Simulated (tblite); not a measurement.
## Run report: H₂S₂, geometry relaxation

- system: H₂S₂ (disulfides), SMILES SS
- method: GFN2-xTB geometry optimisation, gas phase (tblite 0.8.0)

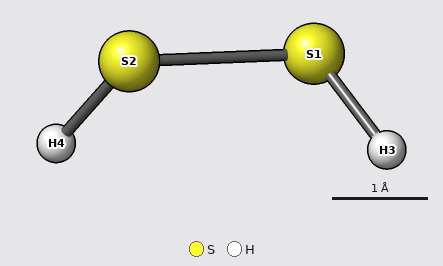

**Figure 1.** The structure as given in the input (ball-and-stick view, seen on its broad side; atoms are numbered from 1 in the order of the input).

**Key numbers**

```csv
quantity,value
outcome,converged
total energy,−204.4390 eV
hardware,"1 CPU thread, shared host"
peak memory,0.19 GiB
```

**Input file**
```
{"job": {"kind": "relax", "xc": "GFN2-xTB", "basis": "xTB"}, "charge": 0, "multiplicity": 1}
S     -0.949100     0.465400     0.434200
S      0.952600     0.483500    -0.461100
H     -1.745200    -0.480400    -0.235000
H      1.762200    -0.458900     0.216200
```

The first line tells a small driver script what to run in tblite; the rest is the geometry in Å.

Launch command:
```bash
OMP_NUM_THREADS=1 python <driver script> task.json out
```

**Log**
```
step      E/eV     max force
  0    -204.19968    1.197
  1    -204.24741    0.934
  2    -204.31450    0.844
  3    -204.33503    0.691
  4    -204.42498    0.628
  5    -204.43329    0.336
  6    -204.43823    0.030
  7    -204.43834    0.019
  8    -204.43836    0.018
  9    -204.43845    0.019
 10    -204.43859    0.022
 11    -204.43878    0.026
 12    -204.43891    0.024
 13    -204.43896    0.019
 14    -204.43898    0.015
 15    -204.43901    0.013
 16    -204.43903    0.008
```

**Trajectory as extended XYZ (Å, eV, eV/Å), 17 frames, from step=0 to step=16**
```
4
Properties=species:S:1:pos:R:3:forces:R:3 step=0 energy=-204.19968
S    -0.9491    0.4654    0.4342    0.3710  -0.5310  -0.3210
S     0.9526    0.4835   -0.4611   -0.3150  -0.6480   0.3970
H    -1.7452   -0.4804   -0.2350    0.9280   0.5520   0.1920
H     1.7622   -0.4589    0.2162   -0.9840   0.6260  -0.2680
4
Properties=species:S:1:pos:R:3:forces:R:3 step=1 energy=-204.24741
S    -0.9438    0.4579    0.4296    0.3460  -0.3490  -0.0890
S     0.9481    0.4742   -0.4554   -0.3090  -0.4320   0.1430
H    -1.7319   -0.4726   -0.2323    0.7930   0.3660   0.0570
H     1.7481   -0.4500    0.2124   -0.8300   0.4150  -0.1100
4
Properties=species:S:1:pos:R:3:forces:R:3 step=2 energy=-204.31450
S    -0.9229    0.4359    0.4229    0.2370   0.2480   0.6590
S     0.9295    0.4471   -0.4454   -0.3060   0.3200  -0.7180
H    -1.6836   -0.4495   -0.2281    0.2940  -0.2440  -0.3840
H     1.6974   -0.4239    0.2049   -0.2250  -0.3240   0.4430
4
Properties=species:S:1:pos:R:3:forces:R:3 step=3 energy=-204.33503
S    -0.9178    0.4364    0.4301    0.1520   0.1780   0.5850
S     0.9238    0.4480   -0.4529   -0.1980   0.2250  -0.6230
H    -1.6749   -0.4499   -0.2322    0.3140  -0.1740  -0.3190
H     1.6894   -0.4250    0.2094   -0.2680  -0.2290   0.3580
4
Properties=species:S:1:pos:R:3:forces:R:3 step=4 energy=-204.42498
S    -0.8654    0.4296    0.5006   -0.5570  -0.1500   0.0990
S     0.8675    0.4410   -0.5247    0.5980  -0.1810  -0.0620
H    -1.5626   -0.4410   -0.2704    0.1530   0.1460   0.1540
H     1.5810   -0.4201    0.2488   -0.1940   0.1860  -0.1910
4
Properties=species:S:1:pos:R:3:forces:R:3 step=5 energy=-204.43329
S    -0.8743    0.4285    0.4989   -0.2900  -0.0750   0.0820
S     0.8770    0.4397   -0.5226    0.3170  -0.0950  -0.0600
H    -1.5662   -0.4400   -0.2671    0.1180   0.0720   0.0690
H     1.5840   -0.4186    0.2451   -0.1450   0.0980  -0.0910
4
Properties=species:S:1:pos:R:3:forces:R:3 step=6 energy=-204.43823
S    -0.8797    0.4252    0.5064   -0.0140   0.0090   0.0140
S     0.8828    0.4359   -0.5295    0.0220   0.0110  -0.0140
H    -1.5538   -0.4367   -0.2673    0.0200  -0.0120   0.0020
H     1.5711   -0.4149    0.2448   -0.0290  -0.0080  -0.0020
4
Properties=species:S:1:pos:R:3:forces:R:3 step=7 energy=-204.43834
S    -0.8794    0.4249    0.5085    0.0030   0.0100  -0.0080
S     0.8826    0.4356   -0.5316    0.0040   0.0140   0.0070
H    -1.5502   -0.4364   -0.2680    0.0080  -0.0120   0.0070
H     1.5674   -0.4145    0.2454   -0.0150  -0.0110  -0.0050
4
Properties=species:S:1:pos:R:3:forces:R:3 step=8 energy=-204.43836
S    -0.8792    0.4250    0.5087    0.0020   0.0100  -0.0100
S     0.8826    0.4357   -0.5318    0.0030   0.0140   0.0080
H    -1.5495   -0.4365   -0.2680    0.0060  -0.0120   0.0080
H     1.5666   -0.4146    0.2455   -0.0120  -0.0120  -0.0060
4
Properties=species:S:1:pos:R:3:forces:R:3 step=9 energy=-204.43845
S    -0.8787    0.4259    0.5088   -0.0030   0.0100  -0.0150
S     0.8828    0.4371   -0.5322    0.0010   0.0150   0.0110
H    -1.5465   -0.4377   -0.2675    0.0010  -0.0110   0.0100
H     1.5629   -0.4157    0.2452    0.0000  -0.0140  -0.0060
4
Properties=species:S:1:pos:R:3:forces:R:3 step=10 energy=-204.43859
S    -0.8783    0.4280    0.5079   -0.0090   0.0100  -0.0180
S     0.8837    0.4400   -0.5317   -0.0020   0.0130   0.0140
H    -1.5431   -0.4403   -0.2661   -0.0010  -0.0080   0.0110
H     1.5582   -0.4181    0.2442    0.0120  -0.0150  -0.0070
4
Properties=species:S:1:pos:R:3:forces:R:3 step=11 energy=-204.43878
S    -0.8786    0.4322    0.5049   -0.0170   0.0090  -0.0150
S     0.8860    0.4457   -0.5295   -0.0070   0.0050   0.0140
H    -1.5390   -0.4454   -0.2630    0.0020  -0.0020   0.0090
H     1.5520   -0.4229    0.2419    0.0220  -0.0120  -0.0080
4
Properties=species:S:1:pos:R:3:forces:R:3 step=12 energy=-204.43891
S    -0.8795    0.4357    0.5016   -0.0190   0.0100  -0.0060
S     0.8882    0.4502   -0.5268   -0.0110  -0.0040   0.0110
H    -1.5375   -0.4495   -0.2601    0.0090   0.0020   0.0020
H     1.5493   -0.4269    0.2396    0.0210  -0.0070  -0.0080
4
Properties=species:S:1:pos:R:3:forces:R:3 step=13 energy=-204.43896
S    -0.8805    0.4371    0.4999   -0.0150   0.0110   0.0030
S     0.8890    0.4517   -0.5251   -0.0130  -0.0070   0.0060
H    -1.5381   -0.4509   -0.2590    0.0140   0.0010  -0.0030
H     1.5501   -0.4284    0.2385    0.0140  -0.0040  -0.0050
4
Properties=species:S:1:pos:R:3:forces:R:3 step=14 energy=-204.43898
S    -0.8812    0.4376    0.4994   -0.0100   0.0100   0.0060
S     0.8890    0.4518   -0.5244   -0.0110  -0.0070   0.0030
H    -1.5386   -0.4511   -0.2588    0.0140   0.0000  -0.0050
H     1.5513   -0.4288    0.2381    0.0070  -0.0020  -0.0040
4
Properties=species:S:1:pos:R:3:forces:R:3 step=15 energy=-204.43901
S    -0.8821    0.4383    0.4991   -0.0060   0.0080   0.0070
S     0.8886    0.4516   -0.5237   -0.0070  -0.0070   0.0020
H    -1.5384   -0.4512   -0.2587    0.0120  -0.0010  -0.0050
H     1.5524   -0.4292    0.2376    0.0000   0.0000  -0.0030
4
Properties=species:S:1:pos:R:3:forces:R:3 step=16 energy=-204.43903
S    -0.8831    0.4395    0.4991   -0.0010   0.0040   0.0050
S     0.8880    0.4516   -0.5231   -0.0020  -0.0040   0.0000
H    -1.5370   -0.4517   -0.2587    0.0070  -0.0010  -0.0040
H     1.5526   -0.4299    0.2370   -0.0040   0.0020  -0.0020
```

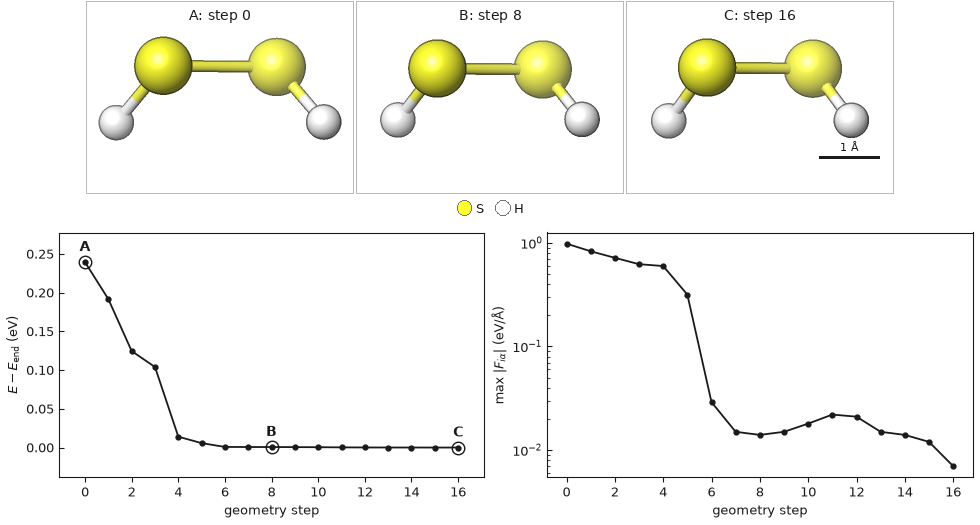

**Figure 2.** Frames of the relaxation (ball-and-stick view, seen at a tilt) above the curves, on which the letters mark them (steps are counted from 0).

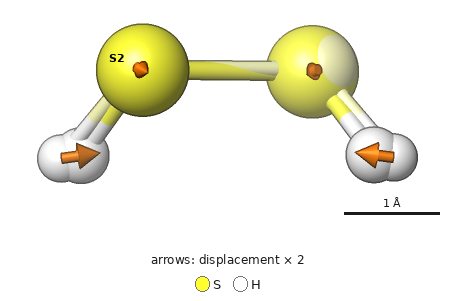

**Figure 3.** Start (faint) and end (solid) with the displacements as orange arrows, magnified 2 times (ball-and-stick view, seen at a tilt). The two geometries are laid on each other by the best rigid fit. Over 16 geometry steps the energy falls by 0.239 eV. The largest force component goes from 0.98 to 0.007 eV/Å. The largest moves after the best rigid fit, 0.21 Å, are those of H3 and H4. Largest moves by element: H 0.21 Å, S 0.10 Å. Distances before and after: S2–H4 1.415 → 1.340 Å, S1–H3 1.406 → 1.340 Å, S1–S2 2.102 → 2.045 Å. Among the angles that change: S2–S1–H3 108.4° → 98.3°. (Atoms are counted from 1 in the order of the input.)

Time and hardware: the GFN2-xTB geometry optimisation behind this (4 atoms in its input) took 0.03 s of wall time on one thread of Arm Neoverse V2. The machine was shared, so the time is rough.
